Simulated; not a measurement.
# Band gap of Ge2MoN4 (MoSi2N4-type monolayer) from density functionals to GW, part 2 of 2

Wanted: a ladder of band gaps for Ge2MoN4 (MoSi2N4-type monolayer), cheapest first.

Density functionals, hybrids and G0W0, plane waves, PAW. Known limits of the many-body steps: not at the basis limit; coarse mesh for a sheet; no spin-orbit coupling.

So far. Step 4 (HSE06 on the 6×6×1 mesh): The gap stands +0.38 eV against LDA. Step 5 (PBE0 on the 6×6×1 mesh): The gap stands +1.04 eV against LDA.

In doubt: masses and optical values from hybrid runs of this build are listed as unsure (step 7), which bears on the screening that GW takes from such a start.

### Step 6. G0W0@LDA, 6×6×1 mesh, 343 empty bands, screening to 65 eV, PAW set soft_1 files

Now the one-shot GW correction: screening in the RPA, then the self-energy of the levels asked for. This step takes PAW set soft_1 files.

This step: G0W0 on LDA, plane waves, PAW; PAW set soft_1.

Input file input.yaml:

```yaml
crystal:
  lattice:
    - [2.9743497379, 0.0, 0.0]
    - [-1.4871748689, 2.5758624327, 0.0]
    - [0.0, 0.0, 37.7]
  atoms:
    - { symbol: Mo, position: [0.0, 0.0, 0.5] }
    - { symbol: "N", position: [0.3333333333, 0.6666666667, 0.5317146755] }
    - { symbol: "N", position: [0.3333333333, 0.6666666667, 0.4682853245] }
    - { symbol: Ge, position: [0.3333333333, 0.6666666667, 0.5806690192] }
    - { symbol: Ge, position: [0.3333333333, 0.6666666667, 0.4193309808] }
    - { symbol: "N", position: [0.6666666667, 0.3333333333, 0.5964224723] }
    - { symbol: "N", position: [0.6666666667, 0.3333333333, 0.4035775277] }
  periodic: [true, true, false]
kpoints:
  mp_grid: { grid: [6, 6, 1] }
hamiltonian:
  xc: lda
  pseudopotentials: { kind: paw, paw: { folder: soft_1 }, xc_functional: pbe }
scf:
  occupations: { method: fixed }
  convergence: { dr2_threshold: 1.0e-10 }
gw:
  n_empty_bands: 343
  ecut_chi: 65.0
  qp_bands: [v2, c2]
  qp_kpoints: band_edges
  screening: { model: contour_deformation }
```

Run with:

```console
$ dft run input.yaml --threads 4 --pin off --max-ram 17510MiB --backend cpu --events-out ev --progress --plain --runs-dir out
```

Numbers of over 12 decimals in the logs are rounded to 6 here.

The program printed:

```text
[...]
Crystal: 7 atoms, lattice volume = 288.839 Å³
Basis set: ecut = 420 eV, 5513 PW (Γ)
Bands: 38, of which v1, the nominal top of the filled ones, is band 31 counted from 1 (30 counted from 0)
Symmetry: 12 space group operations
[...]
k-points: 7 of 36 (time reversal used)
[...]
1    33     -3.1949   -13.8599    -4.6566   -19.7115  0.7524    -1.9421    -1.9999  root
[...]
6    30     -8.1527   -21.3876     3.6389   -17.4428  0.7316    -8.4600    -8.4586  root
     6    31     -6.4291   -20.6598     0.8650   -20.2328  0.7449    -5.9944    -5.9912  root
     6    32     -4.6961   -17.0088    -3.1973   -21.3226  0.7395    -3.5444    -3.5797  root
     6    33     -2.3247   -15.6733    -5.0862   -21.9760  0.7262    -1.0280    -1.1083  root
[key lines of the parts left out:]
SCF converged after 14 iterations
Free energy (F): -14772.405742 eV
Fermi energy:    -5.717444 eV
```

The job ended after 5.8 min (4 threads of Arm Neoverse N1, shared host; peak memory 3.1 GiB).

This step gave:

```yaml
bands_summed: 374
plane_waves_in_the_screening_matrix: 283
g0w0_gap_on_the_mesh: 1.700 eV
k_of_the_valence_top: 0, 0, 0
k_of_the_conduction_bottom: 0.3333, 0.3333, 0
starting_gap_on_the_mesh: 1.021 eV
least_direct_g0w0_gap_on_the_computed_points: 2.412 eV
```

The gap on the mesh goes from 1.02 eV to 1.70 eV, a correction of +0.68 eV. Between the two edge states, bare exchange in place of the xc potential would open the gap by 4.60 eV, and correlation takes back 3.92 eV.

### Step 7. G0W0@HSE06, 6×6×1 mesh, 159 empty bands, screening to 39 eV, PAW set soft_1 files

The same correction from a different start measures what one shot leaves open. Bands and cutoff are not those of the step before, so part of the change comes from them.

This step: G0W0 on HSE06, plane waves, PAW; PAW set soft_1.

input.yaml: that of step 6 with these lines changed.

```diff
@@ -17,10 +17,9 @@
 hamiltonian:
-  xc: lda
-  pseudopotentials: { kind: paw, paw: { folder: soft_1 }, xc_functional: pbe }
+  xc: hse06
+  pseudopotentials: { kind: paw, paw: { folder: soft_1 } }
 scf:
   occupations: { method: fixed }
-  convergence: { dr2_threshold: 1.0e-10 }
 gw:
-  n_empty_bands: 343
-  ecut_chi: 65.0
+  n_empty_bands: 159
+  ecut_chi: 39.0
   qp_bands: [v2, c2]
```

The program printed:

```text
[...]
Crystal: 7 atoms, lattice volume = 288.839 Å³
Basis set: ecut = 420 eV, 5513 PW (Γ)
Bands: 38, of which v1, the nominal top of the filled ones, is band 31 counted from 1 (30 counted from 0)
Symmetry: 12 space group operations
[...]
k-points: 7 of 36 (time reversal used)
[...]
1    32     -2.7946   -13.6176    -3.4556   -18.0715  0.7868    -1.7700    -1.7963  root
     1    33     -2.3616   -13.4893    -4.1252   -18.5655  0.7834    -1.3867    -1.4105  root
[...]
6    30     -8.8652   -21.4568     3.5655   -18.2123  0.7743    -8.5454    -8.5442  root
     6    31     -6.5363   -20.3489     1.0164   -20.0230  0.7785    -5.8518    -5.8459  root
     6    32     -4.4245   -17.1426    -2.5119   -20.8450  0.7729    -3.1941    -3.2340  root
     6    33     -1.4730   -15.5497    -4.4323   -20.9828  0.7542    -0.4389    -0.4722  root
[key lines of the parts left out:]
Free energy (F): -15086.811326 eV
Fermi energy:    -5.814575 eV
```

Elapsed: 6 min, on 4 threads; peak memory 6 GiB; 21 min of CPU time.

This step gave:

```yaml
bands_summed: 190
plane_waves_in_the_screening_matrix: 189
g0w0_gap_on_the_mesh: 1.884 eV
k_of_the_valence_top: 0, 0, 0
k_of_the_conduction_bottom: 0.3333, 0.3333, 0
starting_gap_on_the_mesh: 1.390 eV
least_direct_g0w0_gap_on_the_computed_points: 2.612 eV
```

Against the run with 6×6×1 mesh, 343 empty bands, screening to 65 eV, PAW set soft_1 files on LDA, the gap moves by +0.18 eV, while the start moved by +0.37 eV.

### Step 8. Gap and cost by level

Times are wall times on 4 threads of Arm Neoverse N1, shared host, good to a factor of about two. G0W0 rows are gaps on the mesh, lowered by the amount that the mesh misses the start's edges, a rough step that assumes the same correction there, and left as they are where G0W0 moved an edge. Each GW time includes its own self-consistent start, and the row with a band path holds that path's cost.

| level | mesh | empty bands, cutoff | gap (eV) | least direct gap (eV) | time |
| --- | --- | --- | --- | --- | --- |
| LDA | 9×9×1 | - | 1.01 | 1.74 | 19 s |
| LDA+SOC | 9×9×1 | - | 1.01 | 1.66 | 2.1 min |
| HSE06 | 6×6×1 | - | 1.39 | 2.11 | 2.4 min |
| PBE0 | 6×6×1 | - | 2.05 | 2.76 | 2.4 min |
| G0W0@LDA | 6×6×1 | 343, 65 eV | 1.69 | - | 5.8 min |
| G0W0@HSE06 | 6×6×1 | 159, 39 eV | 1.88 | - | 6 min |

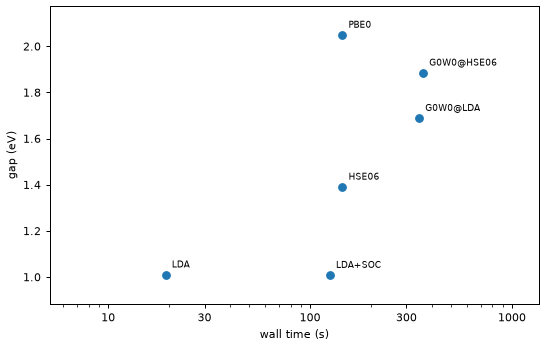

Gap against wall time for each level.

### Step 9. What came out

```json
{
 "LDA": "1.01 eV",
 "LDA+SOC": "1.01 eV",
 "HSE06": "1.39 eV",
 "PBE0": "2.05 eV",
 "G0W0@LDA": "1.69 eV (374 bands)",
 "G0W0@HSE06": "1.88 eV (190 bands)",
 "how G0W0 is read": "gap on the mesh, lowered by the amount that the mesh misses the start's edges, a rough step that assumes the same correction there",
 "known limits": "not at the basis limit; coarse mesh for a sheet; no spin-orbit coupling"
}
```

What this shows: No functional comes within 0.25 eV of G0W0@LDA. Of the functionals, HSE06 lies nearest G0W0@LDA (−0.30 eV), at 0.42 times its time. The G0W0 values span 0.20 eV over their starting points, which themselves span 0.38 eV; the highest and lowest are at different counts of bands, so the spread is not like for like. PBE0 lies 0.66 eV above HSE06, from the long-range exchange that HSE06 screens away. Spin-orbit coupling changes the LDA gap by −0.002 eV; only rows marked SOC hold it. The G0W0 rows differ in bands and cutoff, so their differences hold a basis part of either sign. Bands and cutoff are finite, so the gap is not at the basis limit. The miss can reach some tenths of an eV and take either sign; the mesh is an error of its own. Mesh or cutoff lie under what a gap needs, so these runs test behaviour and cost; their gaps are not to be quoted. The mesh in the plane is coarse for a sheet; gap and any exciton binding can still move on denser ones.

[Paths, hosts, dates, memory and timing lines, banners, echoed tables and standing remarks are left out of the program output.]

[Logs are printed without paths, hosts, clocks, repeated set-up lines and the standing remarks that a program may print on its own settings, such as how far it seeks lower states.]

[Runs of the session that timed out or met a known fault of the program may be left out.]

[Cells called generated may have been cut or substituted from an entry of the Crystallography Open Database or the Materials Project.]

[Hosts, paths, dates, database ids (printed as entryN), source tags and the programs' standing remarks are cut or masked in the printed files.]
